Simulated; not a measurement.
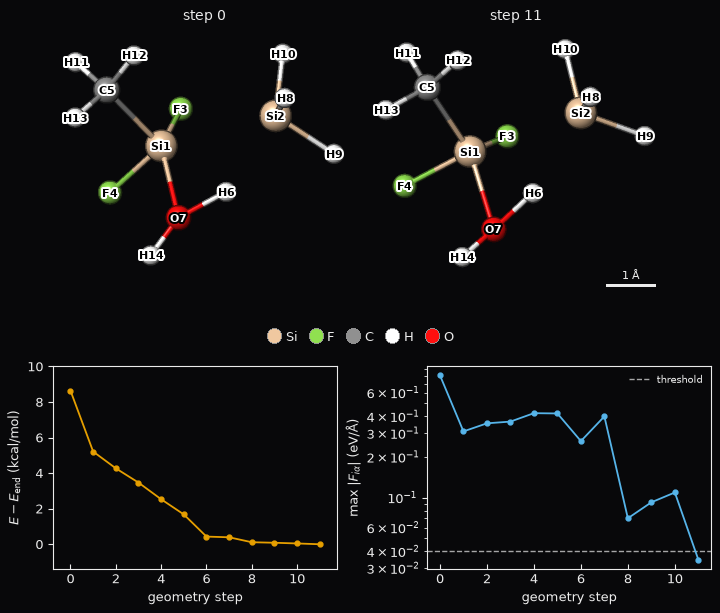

First and last geometry of a constrained relaxation of CH$_{8}$F$_{2}$OSi$_{2}$, with the history of the run. The picture is a ball-and-stick view, seen face on.

The reaction that was planned forms Si1–O7, Si2–H6 and breaks Si1–Si2, H6–O7 (atoms numbered from 1 in input order).

These are results of an electronic-structure code, RKS PBE0-D4/def2-SVP, not measurements.

The input:
```yaml
crystal:
  periodic: [false, false, false]
  atoms:
    - {symbol: Si, position_ang: [-0.807800, -0.042700, -0.398700]}
    - {symbol: Si, position_ang: [1.092000, -1.415900, 0.695600]}
    - {symbol: F, position_ang: [-0.966900, -1.239700, -1.504200]}
    - {symbol: F, position_ang: [-2.367500, 0.386100, -0.613200]}
    - {symbol: C, position_ang: [0.154200, 1.379300, -1.195800]}
    - {symbol: H, position_ang: [-0.077500, -0.198900, 1.630500]}
    - {symbol: O, position_ang: [-1.054000, 0.394900, 1.370200]}
    - {symbol: H, position_ang: [2.276700, -0.740200, 1.267600]}
    - {symbol: H, position_ang: [0.796600, -2.543700, 1.596900]}
    - {symbol: H, position_ang: [1.604000, -2.033900, -0.525700]}
    - {symbol: H, position_ang: [-0.106400, 1.455100, -2.245700]}
    - {symbol: H, position_ang: [1.227800, 1.242100, -1.132000]}
    - {symbol: H, position_ang: [-0.089100, 2.327900, -0.728900]}
    - {symbol: H, position_ang: [-1.682100, 1.029800, 1.783400]}
basis:
  gaussian: {orbitals: def2-SVP}
hamiltonian: {xc: pbe0, dispersion: d4}
relax: {f_tol: 0.04, max_steps: 150, escape_saddle: false, constraints: [{distance: [0, 6]}, {distance: [1, 5]}, {distance: [0, 1]}, {distance: [5, 6]}]}
```

Run as
```bash
dft run in.yaml --threads 4 --pin off --events-out ev --progress --plain --max-ram 41984MiB --backend cpu
```

Question: Did the run converge, and what did it change?

Answer: It converged. The energy falls by 8.64 kcal/mol in 11 geometry steps. Largest force component left free by the constraints: 0.81 eV/Å at the start, 0.035 eV/Å at the end. The largest move after the best rigid fit is that of F3, 0.65 Å. Largest moves by element: F 0.65 Å, H 0.60 Å, O 0.35 Å, C 0.21 Å, Si 0.15 Å. Some distances before and after: Si2–H10 1.461 → 1.498 Å, Si1–C5 1.893 → 1.863 Å, Si2–H8 1.479 → 1.505 Å, Si2–H9 1.474 → 1.498 Å. Among the angles between lasting bonds that change: F3–Si1–O7 144.2° → 113.9°, F3–Si1–C5 108.3° → 122.9°, C5–Si1–O7 107.1° → 120.8°.

```csv
step,"E − E(0), kcal/mol","largest force component, eV/Å"
0,0.00,0.8058
1,-3.43,0.3093
2,-4.37,0.3551
3,-5.17,0.3658
4,-6.11,0.4223
5,-6.96,0.4202
6,-8.21,0.2622
7,-8.25,0.3997
8,-8.53,0.0702
9,-8.56,0.0922
10,-8.60,0.1091
11,-8.64,0.0347
```

Time and hardware: the PBE0-D4/def2-SVP run behind this (14 atoms in its input) needed 28 s of wall time on 4 threads of AMD EPYC 7R13. The host was shared with other jobs. The program was a development build.
